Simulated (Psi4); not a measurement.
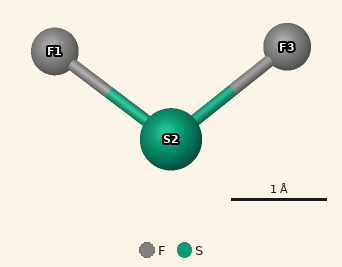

**Figure 1.** The structure (ball-and-stick view, seen at a tilt; atoms are numbered from 1 in the order of the input).

**SF₂: excited-state calculation**

The run: excited-state calculation of SF₂ (sulfur difluoride). Method and program: TDDFT (B86bPBE)/jun-cc-pV(D+d)Z, RKS, DKH2 (Psi4 1.11).

The geometry comes from this level: GFN2-xTB.

## Input (run.py)
```python
import psi4

psi4.set_memory('1600 MB')
psi4.set_num_threads(1)
psi4.core.set_output_file('psi4.out', False)

with open('f2s.xyz') as f:
    atoms = ''.join(f.readlines()[2:])
m = psi4.geometry('0 1\n' + atoms + '')

psi4.set_options(dict(basis='jun-cc-pV(D+d)Z', save_jk=True, orbital_optimizer_package='ooo', relativistic='dkh', dkh_order=2))

from psi4.driver.procrouting.response.scf_response import tdscf_excitations
e, wfn = psi4.energy('b86bpbe', molecule=m, return_wfn=True)
states = tdscf_excitations(wfn, states=3, tda=False)
for k, s in enumerate(states, 1):
    print(f"root {k}: {s['EXCITATION ENERGY'] * 27.211386:.4f} eV  f = {s['OSCILLATOR STRENGTH (LEN)']:.4f}  {s['SYMMETRY']}")
print(f'b86bpbe energy: {e:.10f} Eh')
```

## File f2s.xyz
```
3
F2S
F      0.454740     1.131520     0.375070
S     -0.626960     0.131720    -0.328340
F      0.172220    -1.263230    -0.046730
```

Run on 1 thread of AMD EPYC (Zen 3), 16 GiB of memory available, shared host.

Command:
```bash
python run.py
```

## What the program printed
```
Relativistic analytic gradients are not implemented yet, re-routing to finite differences.

   => Loading Basis Set <=

    Name: JUN-CC-PV(D+D)Z
    Role: ORBITAL
    Keyword: BASIS

         ---------------------------------------------------------
                                   SCF
                              RKS Reference
                        1 Threads,   1525 MiB Core
         ---------------------------------------------------------

  ==> Geometry <==

    Molecular point group: cs
    Full point group: Cs

    Geometry (in Angstrom), charge = 0, multiplicity = 1:

       Center              X                  Y                   Z               Mass
    ------------   -----------------  -----------------  -----------------  -----------------
         F            0.710168423972     1.112385517047     0.000000000000    18.998403162730
         S           -0.576409069980     0.107806545459     0.000000000000    31.972071174400
         F            0.259860038585    -1.293811214509     0.000000000000    18.998403162730

  Running in cs symmetry.

  Rotational constants: A =      0.83267  B =      0.29614  C =      0.21845 [cm^-1]
  Rotational constants: A =  24962.88389  B =   8878.05183  C =   6548.92580 [MHz]
  Nuclear repulsion =  110.880898127985276

  Charge       = 0
  Multiplicity = 1
  Electrons    = 34
  Nalpha       = 17
  Nbeta        = 17

  ==> Algorithm <==

  SCF Algorithm Type is DF.
  DIIS enabled.
  MOM disabled.
  Fractional occupation disabled.
  Guess Type is SAD.
  Energy threshold   = 1.00e-06
  Density threshold  = 1.00e-06
  Integral threshold = 1.00e-12

  ==> Primary Basis <==

  Basis Set: JUN-CC-PV(D+D)Z
    Blend: JUN-CC-PV(D+D)Z
    Number of shells: 27
    Number of basis functions: 63
    Number of Cartesian functions: 67
    Spherical Harmonics?: true
    Max angular momentum: 2

  ==> DFT Potential <==

   => LibXC <=

    Version 7.1.2

   => Composite Functional: B86BPBE <=

    B86BPBE GGA Exchange-Correlation Functional

    Deriv               =              1
    GGA                 =           TRUE
    Meta                =          FALSE

    Exchange Hybrid     =          FALSE
    MP2 Hybrid          =          FALSE

   => Exchange Functionals <=

    1.0000   XC_GGA_X_B86_MGC

   => Correlation Functionals <=

    1.0000     XC_GGA_C_PBE

   => LibXC Density Thresholds  <==

    XC_GGA_C_PBE:  1.00E-12
    XC_GGA_X_B86_MGC:  1.00E-15

   => Molecular Quadrature <=

    Radial Scheme          =       TREUTLER
    Pruning Scheme         =           NONE
    Nuclear Scheme         =       TREUTLER

    Blocking Scheme        =         OCTREE
    BS radius alpha        =              1
    Pruning alpha          =              1
    Radial Points          =             75
    Spherical Points       =            302
    Total Points           =          66457
    Total Blocks           =            563
    Max Points             =            255
    Max Functions          =             63
    Weights Tolerance      =       1.00E-15

   => Loading Basis Set <=

    Name: (JUN-CC-PV(D+D)Z AUX)
    Role: JKFIT
    Keyword: DF_BASIS_SCF

   => Loading Basis Set <=

    Name: (JUN-CC-PV(D+D)Z AUX)
    Role: DECON
    Keyword: BASIS_RELATIVISTIC

  ==> Integral Setup <==

  DFHelper Memory: AOs need 0.009 GiB; user supplied 1.011 GiB.
  SCF_SUBTYPE=INCORE selected. In-core MEM_DF algorithm will be used.
  Using in-core AOs.

  ==> MemDFJK: Density-Fitted J/K Matrices <==

    J tasked:                   Yes
    K tasked:                    No
    wK tasked:                   No
    Memory [MiB]:              1035
    Algorithm:                 Core
    Schwarz Cutoff:           1E-12
    Mask sparsity (%):       0.0000
    Fitting Condition:        1E-10

   => Auxiliary Basis Set <=

  Basis Set: (JUN-CC-PV(D+D)Z AUX)
    Blend: JUN-CC-PVDZ-JKFIT
    Number of shells: 93
    Number of basis functions: 279
    Number of Cartesian functions: 322
    Spherical Harmonics?: true
    Max angular momentum: 3

  Cached 100.0% of DFT collocation blocks in 0.107 [GiB].

    Computing 2-order Douglas-Kroll-Hess integrals.
    Adding Douglas-Kroll-Hess corrections to the potential integrals.
  Minimum eigenvalue in the overlap matrix is 1.0267346236E-02.
  Reciprocal condition number of the overlap matrix is 2.1451508637E-03.
    Using symmetric orthogonalization.

  ==> Pre-Iterations <==

  SCF Guess: Superposition of Atomic Densities via on-the-fly atomic UHF (no occupation information).

   -------------------------
    Irrep   Nso     Nmo
   -------------------------
     A'        45      45
     A"        18      18
   -------------------------
    Total      63      63
   -------------------------

  ==> Iterations <==

                           Total Energy        Delta E     RMS |[F,P]|

   @DF-RKS iter SAD:  -598.70969834996777   -5.98710e+02   0.00000e+00
   @DF-RKS iter   1:  -598.82230190946655   -5.98822e+02   8.76695e-03 ADIIS+DIIS
   @DF-RKS iter   2:  -598.82230190946655    0.00000e+00   1.95862e-02 EDIIS+DIIS
   @DF-RKS iter   3:  -598.87346182641284   -5.11599e-02   2.53851e-03 EDIIS+DIIS
   @DF-RKS iter   4:  -598.88075874808874   -7.29692e-03   3.19600e-04 ADIIS+DIIS
   @DF-RKS iter   5:  -598.88088886402898   -1.30116e-04   6.50488e-05 ADIIS+DIIS
   @DF-RKS iter   6:  -598.88089198982743   -3.12580e-06   2.27301e-05 DIIS
   @DF-RKS iter   7:  -598.88089198982743    0.00000e+00   3.57960e-05 DIIS
   @DF-RKS iter   8:  -598.88089239533224   -4.05505e-07   6.59156e-06 DIIS
   @DF-RKS iter   9:  -598.88089243017691   -3.48447e-08   1.83991e-06 DIIS
   @DF-RKS iter  10:  -598.88089243288027   -2.70336e-09   3.02397e-07 Converged
  Energy and wave function converged.

  ==> Post-Iterations <==

   Electrons on quadrature grid:
      Ntotal   =   33.9999509134 ; deviation = -4.909e-05

    Orbital Energies [Eh]
    ---------------------

    Doubly Occupied:

       1Ap   -88.551057     2Ap   -24.383816     3Ap   -24.383779
       4Ap    -7.864666     5Ap    -5.854052     6Ap    -5.849505
       1App   -5.830867     7Ap    -1.173568     8Ap    -1.136913
       9Ap    -0.690779    10Ap    -0.519269    11Ap    -0.472639
       2App   -0.445090     3App   -0.399620    12Ap    -0.395442
      13Ap    -0.392480     4App   -0.225918

    Virtual:

      14Ap    -0.129023    15Ap    -0.094202    16Ap     0.015309
       5App    0.045149    17Ap     0.055525    18Ap     0.055618
      19Ap     0.149185    20Ap     0.161471    21Ap     0.168193
       6App    0.169427     7App    0.174144    22Ap     0.245496
      23Ap     0.285575    24Ap     0.347497    25Ap     0.415370
       8App    0.430308     9App    0.438223    26Ap     0.485482
      27Ap     0.511222    10App    0.567633    28Ap     0.585309
      29Ap     0.782773    30Ap     0.941718    11App    1.287315
      31Ap     1.296015    12App    1.326753    32Ap     1.336262
      33Ap     1.401680    34Ap     1.417627    35Ap     2.151697
      36Ap     2.252189    37Ap     3.375505    13App    3.380913
      14App    3.399411    15App    3.400771    38Ap     3.402168
      16App    3.402902    39Ap     3.405990    40Ap     3.406021
      41Ap     3.573342    42Ap     3.587375    17App    4.249335
      18App    4.251514    43Ap     4.312610    44Ap     4.412073
      45Ap     4.660486

    Final Occupation by Irrep:
             Ap   App
    DOCC [    13,    4 ]
    NA   [    13,    4 ]
    NB   [    13,    4 ]

  @DF-RKS Final Energy:  -598.88089243288039

   => Energetics <=

    Nuclear Repulsion Energy =            110.8808981279852759
    One-Electron Energy =               -1049.2676940635133178
    Two-Electron Energy =                 386.0000146463629562
    DFT Exchange-Correlation Energy =     -46.4941111437152799
    Empirical Dispersion Energy =           0.0000000000000000
    VV10 Nonlocal Energy =                  0.0000000000000000
    Total Energy =                       -598.8808924328803869

Computation Completed

Properties will be evaluated at   0.000000,   0.000000,   0.000000 [a0]

Properties computed using the SCF density matrix

 Multipole Moments:

 ------------------------------------------------------------------------------------
     Multipole            Electronic (a.u.)      Nuclear  (a.u.)        Total (a.u.)
 ------------------------------------------------------------------------------------

 L = 1.  Multiply by 2.5417464519 to convert [e a0] to [Debye]
 Dipole X            :          0.3876894           -0.9302913           -0.5426019
 Dipole Y            :         -0.0728045            0.1739936            0.1011891
 Dipole Z            :          0.0000000            0.0000000            0.0000000
 Magnitude           :                                                    0.5519566

 ------------------------------------------------------------------------------------

	total time  =          4 seconds =       0.07 minutes

******************************************************************************************
**********                               WARNING                                **********
**********       The names of excited state variables changed between 1.5       **********
**********     and 1.6. For a quick solution, remove the symmetry specifier     **********
**********   from the variable name. For full details, see 'Notes on Psivars'   **********
**********                        in the documentation.                         **********
******************************************************************************************

         ---------------------------------------------------------
                         TDSCF excitation energies
         ---------------------------------------------------------

  ==> Options <==

     Residual threshold  : 1.0000e-04
     Initial guess       : denominators
     Reference           : RHF
     Solver type         : RPA (Hamiltonian)

  ==> Requested Excitations <==

      2 singlet states with Ap symmetry
      1 singlet states with App symmetry

  ==> Seeking the lowest 2 singlet states with Ap symmetry

                        Generalized Hamiltonian Solver

  ==> Options <==

    Max number of iterations        = 60
    Eigenvector tolerance           = 1.0000e-04
    Max number of expansion vectors = 400

  => Iterations <=
                              Max[D[value]]     Max[|R|]   # vectors
  HamiltonianSolver iter   1:   2.79828e-01  1.19357e-01      8
  HamiltonianSolver iter   2:   4.82195e-03  4.87053e-02     10
  HamiltonianSolver iter   3:   2.20717e-04  1.60487e-02     14
  HamiltonianSolver iter   4:   2.05113e-05  3.99500e-03     18
  HamiltonianSolver iter   5:   1.43064e-06  1.37076e-03     22
  HamiltonianSolver iter   6:   1.27111e-07  4.61980e-04     26
  HamiltonianSolver iter   7:   1.29844e-08  1.53574e-04     30
  HamiltonianSolver iter   8:   1.12198e-09  4.75146e-05     34      Converged

  ==> Seeking the lowest 1 singlet states with App symmetry

                        Generalized Hamiltonian Solver

  ==> Options <==

    Max number of iterations        = 60
    Eigenvector tolerance           = 1.0000e-04
    Max number of expansion vectors = 200

  => Iterations <=
                              Max[D[value]]     Max[|R|]   # vectors
  HamiltonianSolver iter   1:   1.11749e-01  8.75359e-02      4
  HamiltonianSolver iter   2:   1.89260e-03  1.76663e-02      5
  HamiltonianSolver iter   3:   4.27870e-05  3.83730e-03      7
  HamiltonianSolver iter   4:   9.06490e-07  7.08493e-04      9
  HamiltonianSolver iter   5:   4.19034e-08  1.05389e-04     11
  HamiltonianSolver iter   6:   9.01846e-10  2.42450e-05     13      Converged

******************************************************************************************
**********                               WARNING                                **********
**********  Length-gauge rotatory strengths are **NOT** gauge-origin invariant  **********
******************************************************************************************

                                    Excitation Energy         Total Energy        Oscillator Strength             Rotatory Strength
     #   Sym: GS->ES (Trans)        au              eV              au          au (length)    au (velocity)    au (length)    au (velocity)
    ---- -------------------- --------------- --------------- --------------- --------------- --------------- --------------- ---------------
     1     Ap->App (1 App)     0.10981         2.98816        -598.77108       0.0000          0.0000          0.0000         -0.0000
     2      Ap->Ap (1 Ap)      0.27271         7.42083        -598.60818       0.0120          0.0049          0.0000         -0.0000
     3      Ap->Ap (1 Ap)      0.27483         7.47860        -598.60606       0.0231          0.0203          0.0000         -0.0000

Contributing excitations and de-excitations
Only contributions with abs(coeff) > 1.00e-01 will be printed:

Excited State    1 (1 App):   0.10981 au   414.92 nm f = 0.0000
  Sums of squares: Xssq =  1.004606e+00; Yssq =  4.606216e-03; Xssq - Yssq =  1.000000e+00
      4app  ->  14ap     1.001411 (100.282%)

Excited State    2 (1 Ap):   0.27271 au   167.08 nm f = 0.0120
  Sums of squares: Xssq =  1.000809e+00; Yssq =  8.087561e-04; Xssq - Yssq =  1.000000e+00
     12ap  ->  15ap    -0.118903 ( 1.414%)
     13ap  ->  14ap     0.972520 (94.580%)
      4app  ->   5app     0.184514 ( 3.405%)

Excited State    3 (1 Ap):   0.27483 au   165.79 nm f = 0.0231
  Sums of squares: Xssq =  1.001000e+00; Yssq =  9.996463e-04; Xssq - Yssq =  1.000000e+00
     13ap  ->  14ap     0.183122 ( 3.353%)
      4app  ->   5app    -0.979205 (95.884%)

******************************************************************************************
**********                               WARNING                                **********
**********       The names of excited state variables changed between 1.5       **********
**********     and 1.6. For a quick solution, remove the symmetry specifier     **********
**********   from the variable name. For full details, see 'Notes on Psivars'   **********
**********                        in the documentation.                         **********
******************************************************************************************
```

## Standard output
```
root 1: 2.9882 eV  f = 0.0000  App
root 2: 7.4208 eV  f = 0.0120  Ap
root 3: 7.4786 eV  f = 0.0231  Ap
b86bpbe energy: -598.8808924329 Eh
```

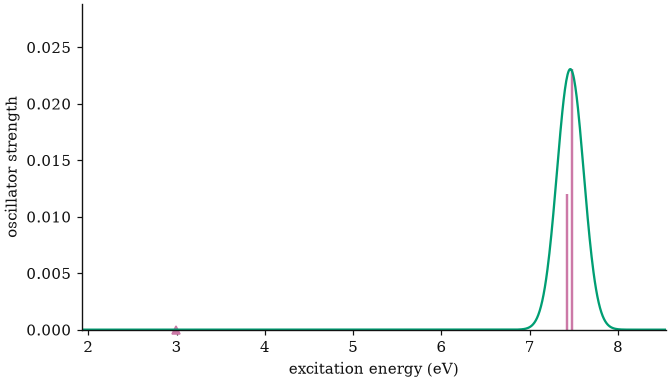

**Figure 2.** Computed excitations as sticks (degenerate states added up, dark ones marked on the axis), with a Gaussian envelope of 0.35 eV full width at half maximum, scaled to the tallest. Of the 3 states the lowest lies at 2.99 eV (f = 0.000); the strongest line is at 7.48 eV, or 166 nm (f = 0.023).

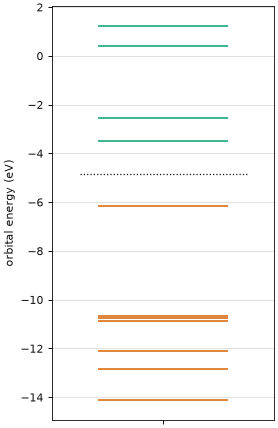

**Figure 3.** Orbital energies near the frontier; the dotted line parts filled from empty levels, and levels within 0.02 eV of each other stand side by side. Highest filled −6.15 eV, lowest empty −3.51 eV, 2.64 eV apart.

## Summary

```tsv
quantity	value
outcome	converged
total energy	−598.880892 hartree
basis functions	63
HOMO	−6.15 eV
LUMO	−3.51 eV
dipole moment	1.40 D
lowest excitation	2.99 eV
wall time	17 s
peak memory	0.33 GiB
```

## Notes

Settings chosen away from the usual ones: orbital_optimizer_package set to ooo.
